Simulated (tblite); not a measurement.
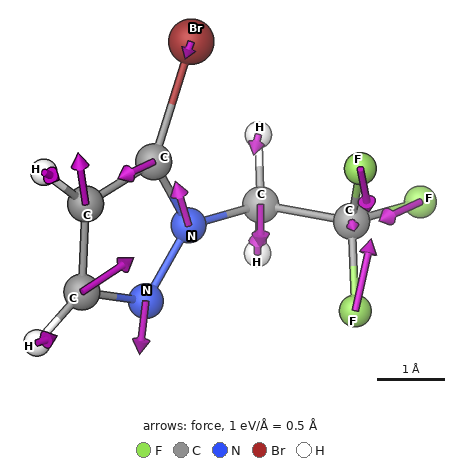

Starting geometry of C5H4BrF3N2 with the computed forces as purple arrows. A ball-and-stick model, seen at a tilt.

Theory: GFN2-xTB geometry optimisation, gas phase (tblite 0.8.0). 

Is this structure relaxed? If not, where do the atoms go?

It isn't relaxed: the largest force vector, on an F atom, is 2.29 eV/Å. The final displacements follow the starting forces only in part (cosine between the two patterns 0.47). The atom that moves furthest after the best rigid fit is an H atom (0.23 Å). Largest moves by element: H 0.23 Å, Br 0.15 Å, F 0.14 Å, C 0.13 Å, N 0.12 Å. Near-neighbour distances that change, for instance: C–F 1.400 → 1.334 Å, C–F 1.379 → 1.337 Å, C–H 1.129 → 1.094 Å, C–N 1.348 → 1.315 Å. Bond angles that change, for instance: C–N–N 130.1° → 120.4°, C–N–C 120.9° → 128.7°, N–C–H 127.3° → 120.3°. The energy falls by 0.595 eV in 44 geometry steps.

Timing: the GFN2-xTB geometry optimisation behind this (15 atoms in its input) took 0.59 s on one thread of Arm Neoverse N1, with a peak memory of 0.18 GiB. The host was shared with other jobs, which can slow a run.
